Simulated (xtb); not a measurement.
**GFN2-xTB run of CH7GeNSi2 (SMILES N#C[SiH2][SiH2][GeH3])**

What is the vertical ionisation energy of CH7GeNSi2 at GFN2-xTB? 

Program for the calculation: xtb 6.7.1.

16 further runs of the same task are left out: 16 set aside as unsound or not needed.

## (1) The structure to begin with

CH7GeNSi2: 12 atoms, total charge 0, spin state singlet. As SMILES, `N#C[SiH2][SiH2][GeH3]`. Geometry: a GFN2-xTB relaxation, a rough one for these elements and not checked as a minimum. This is one conformer, not always the lowest.

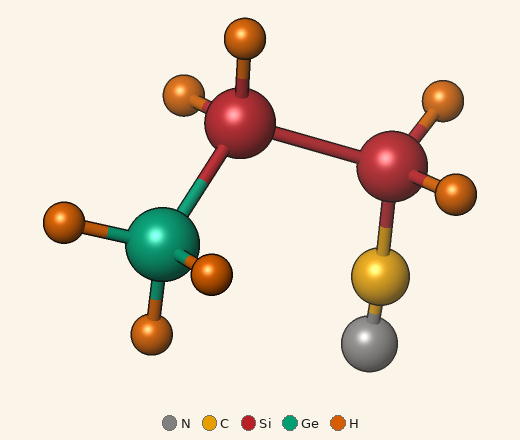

Viewed from a chosen angle; nitrogen grey, carbon amber, silicon red, germanium teal, hydrogen orange.

## (2) Energy and gradient at GFN2-xTB

File input.inp:

```
$chrg 0
$spin 0
$end
```

File coord:

```
$coord angs
    -2.9112200     1.4243300     0.6185100  N
    -2.0410700     0.8308200     1.0704300  C
    -0.6000500    -0.1615600     1.7237700  Si
     0.4449800    -1.1198400    -0.1206300  Si
     1.0987800     0.4844000    -1.6927300  Ge
     0.1928900     0.8283900     2.4632400  H
    -1.2122700    -1.0795700     2.6899900  H
    -0.4372300    -2.1022200    -0.7630900  H
     1.6249000    -1.8746000     0.3260000  H
     2.0664800     1.4989400    -1.1566700  H
    -0.0192100     1.3120000    -2.2441700  H
     1.7930100    -0.0410800    -2.9146600  H
$end
```

On the command line:

```bash
$ xtb coord --grad -I input.inp | tee out.txt
```

Standard output:

```text
* xtb version 6.7.1
[...]
          :  # basis functions                  45          :
[...]
          :  # electrons                        28          :
[...]
          :  Hamiltonian                  GFN2-xTB          :
[...]
          :  net charge                          0          :
          :  unpaired electrons                  0          :
[...]
   *** convergence criteria satisfied after 15 iterations ***
[...]
         ::                     SUMMARY                     ::
         :::::::::::::::::::::::::::::::::::::::::::::::::::::
         :: total energy             -13.946041698765 Eh    ::
         :: gradient norm              0.000637790752 Eh/a0 ::
         :: HOMO-LUMO gap              3.601065649407 eV    ::
         ::.................................................::
         :: SCC energy               -14.128609015795 Eh    ::
         :: -> isotropic ES            0.025893440282 Eh    ::
         :: -> anisotropic ES         -0.000045575627 Eh    ::
         :: -> anisotropic XC          0.021113823157 Eh    ::
         :: -> dispersion             -0.009036509285 Eh    ::
         :: repulsion energy           0.182567317031 Eh    ::
         :: add. restraining           0.000000000000 Eh    ::
         :: total charge              -0.000000000000 e     ::
         :::::::::::::::::::::::::::::::::::::::::::::::::::::
[...]
        14        2.0000           -0.3845820             -10.4650 (HOMO)
        15                         -0.2522453              -6.8639 (LUMO)
[...]
     #   Z          covCN         q      C6AA      α(0)
     1   7 N        0.911    -0.211    25.587     7.316
     2   6 C        1.789    -0.011    31.498     9.071
     3  14 Si       3.652     0.381   100.484    19.218
     4  14 Si       3.706     0.363   100.587    19.206
     5  32 Ge       3.749     0.023   171.412    23.502
     6   1 H        0.917    -0.087     5.137     3.545
     7   1 H        0.917    -0.090     5.227     3.576
     8   1 H        0.917    -0.104     5.698     3.733
     9   1 H        0.916    -0.115     6.107     3.865
    10   1 H        0.938    -0.057     4.268     3.230
    11   1 H        0.939    -0.049     4.054     3.148
    12   1 H        0.938    -0.044     3.951     3.108
[...]
     #   Z sym  total        # sym  WBO       # sym  WBO       # sym  WBO
 ---------------------------------------------------------------------------
     1   7 N    3.028 --     2 C    2.912
     2   6 C    3.872 --     1 N    2.912     3 Si   0.870
     3  14 Si   3.652 --     7 H    0.888     6 H    0.886     2 C    0.870
                             4 Si   0.823
     4  14 Si   3.622 --     8 H    0.877     9 H    0.876     3 Si   0.823
                             5 Ge   0.778
     5  32 Ge   3.584 --    10 H    0.886    11 H    0.886    12 H    0.882
                             4 Si   0.778
     6   1 H    0.992 --     3 Si   0.886
     7   1 H    0.991 --     3 Si   0.888
     8   1 H    0.989 --     4 Si   0.877
     9   1 H    0.985 --     4 Si   0.876
    10   1 H    0.997 --     5 Ge   0.886
[...]
molecular dipole:
                 x           y           z       tot (Debye)
 q only:        0.658      -0.860       0.606
   full:        1.064      -1.098       0.581       4.156
molecular quadrupole (traceless):
[...]
          | TOTAL ENERGY              -13.946041698765 Eh   |
          | GRADIENT NORM               0.000637790752 Eh/α |
          | HOMO-LUMO GAP               3.601065649407 eV   |
           -------------------------------------------------
[...]
```

Standard error:

```text
normal termination of xtb
```

Run time: 0.033 s. Hardware: 1 thread of Intel Xeon 6975P-C (Granite Rapids), shared host.

## (3) The doublet cation, same level

File start.xyz:

```xyz
12

N     -2.911220     1.424330     0.618510
C     -2.041070     0.830820     1.070430
Si    -0.600050    -0.161560     1.723770
Si     0.444980    -1.119840    -0.120630
Ge     1.098780     0.484400    -1.692730
H      0.192890     0.828390     2.463240
H     -1.212270    -1.079570     2.689990
H     -0.437230    -2.102220    -0.763090
H      1.624900    -1.874600     0.326000
H      2.066480     1.498940    -1.156670
H     -0.019210     1.312000    -2.244170
H      1.793010    -0.041080    -2.914660
```

On the command line:

```bash
$ xtb start.xyz --chrg 1 -u 1 --gfn 2 --json --grad > start.out 2> xtb.err
```

Standard output:

```text
* xtb version 6.7.1
[...]
          :  # basis functions                  45          :
[...]
          :  # electrons                        27          :
[...]
          :  Hamiltonian                  GFN2-xTB          :
[...]
          :  net charge                          1          :
          :  unpaired electrons                  1          :
[...]
   *** convergence criteria satisfied after 19 iterations ***
[...]
         ::                     SUMMARY                     ::
         :::::::::::::::::::::::::::::::::::::::::::::::::::::
         :: total energy             -13.469981617522 Eh    ::
         :: gradient norm              0.058559070570 Eh/a0 ::
         :: HOMO-LUMO gap              3.545648779013 eV    ::
         ::.................................................::
         :: SCC energy               -13.652548934553 Eh    ::
         :: -> isotropic ES            0.116215057036 Eh    ::
         :: -> anisotropic ES         -0.006491827995 Eh    ::
         :: -> anisotropic XC          0.019103672546 Eh    ::
         :: -> dispersion             -0.007523364950 Eh    ::
         :: repulsion energy           0.182567317031 Eh    ::
         :: add. restraining           0.000000000000 Eh    ::
         :: total charge               1.000000000000 e     ::
         :::::::::::::::::::::::::::::::::::::::::::::::::::::
[...]
        14        1.0004           -0.5675241             -15.4431 (HOMO)
        15                         -0.4372239             -11.8975 (LUMO)
[...]
     #   Z          covCN         q      C6AA      α(0)
     1   7 N        0.911    -0.074    22.685     6.888
     2   6 C        1.789     0.003    31.152     9.021
     3  14 Si       3.652     0.477    98.079    18.986
     4  14 Si       3.706     0.479    97.663    18.925
     5  32 Ge       3.749     0.057   170.689    23.452
     6   1 H        0.917    -0.001     3.074     2.742
     7   1 H        0.917     0.003     3.015     2.716
     8   1 H        0.917    -0.025     3.532     2.939
     9   1 H        0.916    -0.035     3.743     3.026
    10   1 H        0.938     0.026     2.636     2.539
    11   1 H        0.939     0.033     2.548     2.495
    12   1 H        0.938     0.059     2.211     2.325
[...]
     #   Z sym  total        # sym  WBO       # sym  WBO       # sym  WBO
 ---------------------------------------------------------------------------
     1   7 N    3.136 --     2 C    2.919     3 Si   0.102
     2   6 C    3.897 --     1 N    2.919     3 Si   0.862
     3  14 Si   3.466 --     7 H    0.879     6 H    0.875     2 C    0.862
                             4 Si   0.593     1 N    0.102
     4  14 Si   3.314 --     9 H    0.887     8 H    0.885     5 Ge   0.660
                             3 Si   0.593
     5  32 Ge   3.453 --    10 H    0.855    11 H    0.854    12 H    0.838
                             4 Si   0.660
     6   1 H    0.999 --     3 Si   0.875
     7   1 H    0.997 --     3 Si   0.879
     8   1 H    0.999 --     4 Si   0.885
     9   1 H    0.998 --     4 Si   0.887
    10   1 H    0.999 --     5 Ge   0.855
[...]
molecular dipole:
                 x           y           z       tot (Debye)
 q only:        0.587      -0.936       0.684
   full:        1.043      -1.371       0.663       4.692
molecular quadrupole (traceless):
[...]
          | TOTAL ENERGY              -13.469981617522 Eh   |
          | GRADIENT NORM               0.058559070570 Eh/α |
          | HOMO-LUMO GAP               3.545648779013 eV   |
           -------------------------------------------------
[...]
```

Standard error:

```text
normal termination of xtb
```

Run time: 0.038 s. Hardware: 1 thread of Intel Xeon 6975P-C (Granite Rapids), shared host.

## (4) Results

Level: GFN2-xTB.

| quantity | value |
| --- | --- |
| singlet CH7GeNSi2: total energy | -13.94604 Eh |
| singlet CH7GeNSi2: dipole moment | 4.16 D |
| singlet CH7GeNSi2: HOMO energy | -10.46 eV |
| singlet CH7GeNSi2: LUMO energy | -6.86 eV |
| singlet CH7GeNSi2: HOMO–LUMO gap | 3.60 eV |
| singlet CH7GeNSi2: dispersion energy | -23.73 kJ/mol |
| singlet CH7GeNSi2: largest force on an atom | 0.022 eV/Å |
| singlet CH7GeNSi2: mean polarisability (D4 model) | 102.5 bohr³ |
| doublet cation: total energy | -13.46998 Eh |
| doublet cation: HOMO energy (partly filled) | -15.44 eV |
| doublet cation: LUMO energy | -11.90 eV |
| doublet cation: dispersion energy | -19.75 kJ/mol |
| doublet cation: largest force on an atom | 1.809 eV/Å |
| doublet cation: mean polarisability (D4 model) | 96.1 bohr³ |
| vertical ionisation energy (to the doublet cation) | 12.954 eV |

What this shows: Removing an electron at fixed nuclei costs 12.95 eV (299 kcal/mol). No empirical shift is applied, and without it xTB methods put this difference several eV too high. Mulliken charges (singlet CH7GeNSi2) run from -0.21 on N1 to +0.38 on Si3. Mulliken charges (doublet cation) run from -0.07 on N1 to +0.48 on Si4.
